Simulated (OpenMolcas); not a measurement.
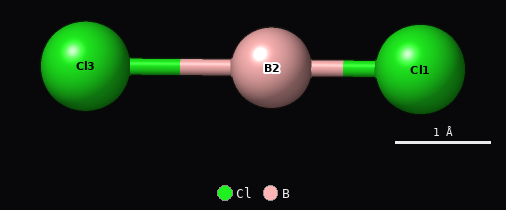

Figure 1. The structure (ball-and-stick view, seen at a tilt; atoms are numbered from 1 in the order of the input).

## Single-point calculation, with input and output: BCl₂ (charge +1)

- system: BCl₂, charge +1, SMILES Cl[B+]Cl
- method: CASPT2/STO-3G (OpenMolcas 26.06)

A bond length was changed on purpose from its optimised value.

**Log**
```
--- Start Module: gateway ---

                                              &GATEWAY

                       available to each process: 1.9 GB of memory, 1 thread

 Basis Set     1 Label: CL.STO-3G
 Basis set is read from library:.
 basistype.tbl is not found

 Basis Set     2 Label: B.STO-3G
 Basis set is read from library:.
 basistype.tbl is not found

 Basis Set     3 Label: CL.STO-3G
 Basis set is read from library:.
 basistype.tbl is not found

++    Symmetry information:
      ---------------------

                    Character Table for C1

                             E
                    a        1  x, y, xy, Rz, z, xz, Ry, yz, Rx, I
--

++    Basis set information:
      ----------------------

      Basis set label: CL.STO-3G.........

      Electronic valence basis set:
      ------------------
      Associated Effective Charge  17.000000 au
      Associated Actual Charge     17.000000 au
      Nuclear Model: Point charge

      Shell  nPrim  nBasis  Cartesian Spherical Contaminant
         s       9       3        X
         p       6       2        X

      Basis set label: B.STO-3G.........

      Electronic valence basis set:
      ------------------
      Associated Effective Charge   5.000000 au
      Associated Actual Charge      5.000000 au
      Nuclear Model: Point charge

      Shell  nPrim  nBasis  Cartesian Spherical Contaminant
         s       6       2        X
         p       3       1        X

      Basis set label: CL.STO-3G.........

      Electronic valence basis set:
      ------------------
      Associated Effective Charge  17.000000 au
      Associated Actual Charge     17.000000 au
      Nuclear Model: Point charge

      Shell  nPrim  nBasis  Cartesian Spherical Contaminant
         s       9       3        X
         p       6       2        X
--

++    Molecular structure info:
      -------------------------

                    ************************************************
                    **** Cartesian Coordinates / bohr, angstrom ****
                    ************************************************

     Center  Label                x              y              z                     x              y              z
        1      CL1             -2.924557       1.811835      -1.396222             -1.547609       0.958782      -0.738849
        2      B2              -0.582960       0.365968      -0.277788             -0.308489       0.193662      -0.146999
        3      CL3              2.338801      -1.451007       1.116337              1.237640      -0.767840       0.590740

                    ***************************************
                    *    InterNuclear Distances / bohr    *
                    ***************************************

               1 CL1           2 B2            3 CL3
    1 CL1      0.000000
    2 B2       2.970607        0.000000
    3 CL3      6.682966        3.712367        0.000000

                    *******************************************
                    *    InterNuclear Distances / angstrom    *
                    *******************************************

               1 CL1           2 B2            3 CL3
    1 CL1      0.000000
    2 B2       1.571978        0.000000
    3 CL3      3.536473        1.964500        0.000000
--

            Nuclear Potential Energy             94.75439868 au

--- Stop Module: gateway /rc=_RC_ALL_IS_WELL_ ---

--- Start Module: seward ---

                                              &SEWARD

                       available to each process: 1.9 GB of memory, 1 thread

               SEWARD will generate:
                  Multipole Moment integrals up to order  2
                  Kinetic Energy integrals
                  Nuclear Attraction integrals (point charge)
                  One-Electron Hamiltonian integrals
                  Velocity integrals
                  Orbital angular momentum around ( -0.3323   0.2057  -0.1587 )
                  Velocity quadrupole around ( -0.3323   0.2057  -0.1587 )
                  Two-Electron Repulsion integrals

                   Integrals are discarded if absolute value <: 1.00E-14
                   Integral cutoff threshold is set to       <: 1.00E-16

            Nuclear Potential Energy             94.75439868 au

      Basis set specifications :
      Symmetry species         a
      Basis functions           23

--- Stop Module: seward /rc=_RC_ALL_IS_WELL_ ---

--- Start Module: rasscf ---

                                              &RASSCF

                       available to each process: 1.9 GB of memory, 1 thread

      Header of the ONEINT file:
      --------------------------

      OrdInt status: non-squared

      Cartesian coordinates in angstrom:
      -----------------------------------------------------
      No.  Label        X            Y            Z
      -----------------------------------------------------
       1   CL1       -1.54760900   0.95878200  -0.73884900
       2   B2        -0.30848900   0.19366200  -0.14699900
       3   CL3        1.23764000  -0.76784000   0.59074000
      -----------------------------------------------------
      Nuclear repulsion energy =   94.75439868

++    Wave function specifications:
      -----------------------------

      Number of closed shell electrons          36
      Number of electrons in active shells       2
      Max number of holes in RAS1 space          0
      Max nr of electrons in RAS3 space          0
      Number of inactive orbitals               18
      Number of active orbitals                  2
      Number of secondary orbitals               3
      Spin quantum number                      0.0
      State symmetry                             1
--

++    Orbital specifications:
      -----------------------

      Symmetry species                           1
                                                 a
      Frozen orbitals                            0
      Inactive orbitals                         18
      Active orbitals                            2
      RAS1 orbitals                              0
      RAS2 orbitals                              2
      RAS3 orbitals                              0
      Secondary orbitals                         3
      Deleted orbitals                           0
      Number of basis functions                 23
--

++    CI expansion specifications:
      ----------------------------

      Number of CSFs                             3
      Number of spin combinations                3
      Number of determinants                     4
      Number of root(s) required                 1
      Root chosen for geometry opt.              1
      CI root used                               1

      highest root included in the CI            1
      max. size of the explicit Hamiltonian      3
--

++    Optimization specifications:
      ----------------------------

      RASSCF algorithm: Conventional
      Maximum number of macro iterations       200
      Maximum number of SX iterations          100
      Threshold for RASSCF energy            1.000E-08
      Threshold for max MO rotation          1.000E-01
      Threshold for max BLB element          1.000E-04
      Level shift parameter                  5.000E-01
      Make Quasi-Newton update
--

      The MO-coefficients are taken from the file:
      step2.RasOrb
      Title: RASSCF average (pseudo-natural) orbitals

      Total molecular charge    1.00

      ************************************************************************************************************************
      *                                            Wave function control section                                             *
      ************************************************************************************************************************

                                         RASSCF iterations: Energy and convergence statistics
                                         ----------------------------------------------------

          iter iter root      energy       change     param      element    value   shift minimum  type update hh:mm:ss
 Nr of preliminary CI iterations:   1
        1   1    3    1  -933.25468547    0.00E+00   1.08E-05   18  22 1 -5.73E-06   0.00   0.00    SX    NO    0:00:00
        2   1    3    1  -933.25468547   -1.14E-10   4.16E-06   14  23 1 -1.66E-06   0.00   0.00    SX    NO    0:00:00
        3   1    3    1  -933.25468547   -1.22E-11   1.99E-06   16  22 1 -1.33E-06   0.00   0.00    SX    NO    0:00:00
        4   1    2    1  -933.25468547   -8.53E-12   1.76E-06   14  23 1 -4.80E-07   0.00   0.00    SX    NO    0:00:00
      Convergence after  4 iterations
        5   1    2    1  -933.25468547   -1.82E-12   1.76E-06   16  22 1 -3.40E-07   0.00   0.00    SX    NO    0:00:00

      ************************************************************************************************************************
                                                      Wave function printout:
                       occupation of active orbitals, and spin coupling of open shells (u,d: Spin up or down)
      ************************************************************************************************************************

      Note: transformation to natural orbitals
      has been made, which may change the order of the CSFs.

      printout of CI-coefficients larger than  0.05 for root  1
      energy=    -933.254685
      conf/sym  11     Coeff  Weight
             1  20   0.98778 0.97571
             3  02  -0.15584 0.02429

      Natural orbitals and occupation numbers for root  1
      sym 1:   1.951430   0.048570

      ************************************************************************************************************************
      *                                                    Final results                                                     *
      ************************************************************************************************************************

++    Final optimization conditions:
      ------------------------------

      Average CI energy                            -933.25468547
      RASSCF energy for state  1                   -933.25468547
      Super-CI energy                                -0.00000000
      RASSCF energy change                           -0.00000000
      Max change in MO coefficients               1.591E-06
      Max non-diagonal density matrix element     1.763E-06
      Maximum BLB matrix element                 -3.396E-07
      (orbital pair  16,  22 in symmetry   1)
      Norm of electronic gradient            6.815E-07
--

      Final state energy(ies):
      ------------------------

::    RASSCF root number  1 Total energy:   -933.25468547
      Von Neumann Entropy (Root   1) =  0.16487

      Mulliken population analysis for root number:  1
      -----------------------------------------------

++    Molecular charges:
      ------------------

      Mulliken charges per centre
      ---------------------------

                CL1     B2      CL3
      Total   16.7934  4.3297 16.8769

      N-E      0.2066  0.6703  0.1231

      Total electronic charge=   38.000000

      Total            charge=    1.000000
--

      Expectation values of various properties for root number:  1
      -----------------------------------------------------------

++    Molecular properties:
      ---------------------

      Charge (e):
                      =    1.0000
      Dipole Moment (debye):
      Origin of the operator (angstrom)=   -0.1759    0.1088   -0.0840
                   X= -1.1172E+00               Y=  7.0372E-01               Z= -5.3211E-01           Total=  1.4236E+00
      Center of Charge (angstrom)
                     X=   -0.40846643               Y=    0.25533632               Z=   -0.19475843
      Quadrupole Moment (debye*angstrom):
      Origin of the operator (angstrom)=   -0.1759    0.1088   -0.0840
                  XX= -2.3601E+01              XY= -1.6235E+00              XZ=  1.2466E+00              YY= -2.5204E+01
                  YZ= -7.7474E-01              ZZ= -2.5618E+01
      In traceless form (debye*angstrom)
                  XX=  1.8104E+00              XY= -2.4353E+00              XZ=  1.8699E+00              YY= -5.9458E-01
                  YZ= -1.1621E+00              ZZ= -1.2158E+00
--

      Average orbitals are written to the RASORB file
      Natural orbitals for root   1 are written to the RASORB.1 file
      Spin density orbitals for root   1 are written to the SPDORB.1 file

--- Stop Module: rasscf /rc=_RC_ALL_IS_WELL_ ---

--- Start Module: caspt2 ---

                                              &CASPT2

                       available to each process: 1.9 GB of memory, 1 thread

 ###############################################################################
 ###    WARNING: User changed nr of frozen orbitals.                         ###
 ###############################################################################

++    Wave function specifications:
      -----------------------------

      Number of closed shell electrons          14
      Number of electrons in active shells       2
      Max number of holes in RAS1 space          0
      Max number of electrons in RAS3 space      0
      Number of inactive orbitals                7
      Number of active orbitals                  2
      Number of secondary orbitals               3
      Spin quantum number                      0.0
      State symmetry                             1
      Number of CSFs                             3
      Number of CASSCF root(s) available         1
      CASPT2 state passed to geometry opt.       1
      A file JOBMIX will be created
      This is a CASSCF or RASSCF reference function
--

++    Orbital specifications:
      -----------------------

      Symmetry species                           1
                                                 a
      Frozen orbitals                           11
      Inactive orbitals                          7
      Active orbitals                            2
      Secondary orbitals                         3
      Deleted orbitals                           0
      Number of basis functions                 23
--

++    CASPT2 specifications:
      ----------------------

      Type of calculation                        SS-CASPT2
      Fock operator                              state-specific
      IPEA shift                                 0.25
      Real shift                                 0.00
      Imaginary shift                            0.10
      The input orbitals will be transformed to quasi-canonical
--

--------------------------------------------------------------------------------
 Estimated memory requirements:
  POLY3 :                   250070
  RHS:                      250660
  SIGMA :                   250672
  PRPCTL:                        0
 Available workspace:    232491462

++ CASPT2 computation for group   1

********************************************************************************
 Multi-State initialization phase begins for group   1
--------------------------------------------------------------------------------
********************************************************************************
 Compute H0 matrices for state    1
--------------------------------------------------------------------------------
--------------------------------------------------------------------------------
 H0 matrices have been computed.

********************************************************************************
  CASPT2 EQUATION SOLUTION
--------------------------------------------------------------------------------

  Total nr of CASPT2 parameters:
   Before reduction:        1025
   After  reduction:         789

 Variance of |WF0>:       0.0991685998

 The contributions to the second order correlation energy in atomic units.
-----------------------------------------------------------------------------------------------------------------------------
  IT.      VJTU        VJTI        ATVX        AIVX        VJAI        BVAT        BJAT        BJAI        TOTAL       RNORM
-----------------------------------------------------------------------------------------------------------------------------
   1     0.000000   -0.001201    0.000000   -0.012054   -0.001941   -0.001003   -0.002018   -0.039142   -0.057358    0.002722
   2     0.000000   -0.001221    0.000000   -0.012161   -0.001959   -0.001013   -0.002035   -0.039268   -0.057656    0.000174
   3     0.000000   -0.001221    0.000000   -0.012161   -0.001957   -0.001013   -0.002035   -0.039268   -0.057655    0.000020
   4     0.000000   -0.001221    0.000000   -0.012160   -0.001957   -0.001013   -0.002035   -0.039267   -0.057653    0.000002
-----------------------------------------------------------------------------------------------------------------------------

  FINAL CASPT2 RESULT:

      Reference energy:        -933.2546854748
      E2 (Non-variational):      -0.0576534768
      Shift correction:          -0.0002305110
      E2 (Variational):          -0.0578839878
      Total energy:            -933.3125694626
      Residual norm:              0.0000002169
      Reference weight:           0.96552

      Contributions to the CASPT2 correlation energy
      Active & Virtual Only:         -0.0010127603
      One Inactive Excited:          -0.0141957781
      Two Inactive Excited:          -0.0424449384

++ Denominators, etc.
--------------------------------------------------------------------------------------------------------------
 Report on small energy denominators, large coefficients, and large energy contributions.
CASE  SYMM ACTIVE-MIX  NON-ACTIVE INDICES          DENOMINATOR     RHS VALUE       COEFFICIENT     CONTRIBUTION
AIVX     1  Mu1.0003  In1.016 Se1.021               1.57659218     -0.04380631      0.02707151     -0.00118590
AIVX     1  Mu1.0002  In1.018 Se1.021               1.32827887      0.05388309     -0.04079826     -0.00219834
AIVX     1  Mu1.0003  In1.018 Se1.021               1.45686815     -0.04188929      0.02888820     -0.00121011
AIVX     1  Mu1.0003  In1.015 Se1.022               1.57659401      0.04380640     -0.02707155     -0.00118591
AIVX     1  Mu1.0002  In1.017 Se1.022               1.32828073     -0.05388317      0.04079827     -0.00219834
AIVX     1  Mu1.0003  In1.017 Se1.022               1.45687001      0.04188918     -0.02888809     -0.00121010
BJAIP    1  Se1.023 In1.014 Se1.023 In1.014         2.37575636      0.08985468     -0.03901975     -0.00350611
BJAIP    1  Se1.022 In1.014 Se1.023 In1.015         1.86082665     -0.06127572      0.03407144     -0.00208775
BJAIP    1  Se1.022 In1.015 Se1.022 In1.015         1.34589693      0.06610660     -0.04884753     -0.00322914
BJAIP    1  Se1.021 In1.014 Se1.023 In1.016         1.86082482      0.06127573     -0.03407146     -0.00208775
BJAIP    1  Se1.021 In1.015 Se1.022 In1.016         1.34589510     -0.05906491      0.04364431     -0.00257785
BJAIP    1  Se1.021 In1.016 Se1.021 In1.016         1.34589328      0.06610664     -0.04884764     -0.00322915
BJAIM    1  Se1.022 In1.014 Se1.022 In1.015         1.86082665      0.08780135     -0.04825098     -0.00423650
BJAIM    1  Se1.021 In1.014 Se1.022 In1.016         1.86082482     -0.08780136      0.04825101     -0.00423650
BJAIM    1  Se1.021 In1.015 Se1.021 In1.016         1.34589510      0.07791024     -0.05756953     -0.00448526
BJAIM    1  Se1.021 In1.017 Se1.021 In1.018         1.10644708      0.02938444     -0.02634230     -0.00077405
--

   (Skipping property calculation,
    use PROP keyword to activate)
--

  Total CASPT2 energies:
::    CASPT2 Root  1     Total energy:   -933.31256946

  A NEW JOBIPH FILE NAMED 'JOBMIX' IS PREPARED.
********************************************************************************
--- Stop Module: caspt2 /rc=_RC_ALL_IS_WELL_ ---

.##################.
.# Happy landing! #.
.##################.

    Timing: Wall=1.44 User=1.07 System=0.35
```

This output came from the following input.

**Input file**
```
&GATEWAY
BasLib = $CurrDir
Coord
3
angstrom
Cl      -1.547609       0.958782      -0.738849
B       -0.308489       0.193662      -0.146999
Cl       1.237640      -0.767840       0.590740
Basis = STO-3G
Group = NoSym
&SEWARD
&RASSCF
FileOrb = $CurrDir/step2.RasOrb
Spin = 1
Nactel = 2 0 0
Inactive = 18
Ras2 = 2
OrbListing = Nothing
OrbAppear = Compact
&CASPT2
Imaginary = 0.1
Frozen = 11
```

Run as:
```bash
export MOLCAS_MEM=1860
pymolcas step3.inp > step3.log
```

**Key numbers**

| quantity | value |
| --- | --- |
| outcome | converged |
| total energy | −933.312569 hartree |
| CASSCF energy | −933.254685 hartree |
| basis functions | 23 |
| hardware | 1 thread of Arm Neoverse V1, 24 GiB of memory available, shared host |
| wall time | 1.7 s |
| peak memory | 0.37 GiB |
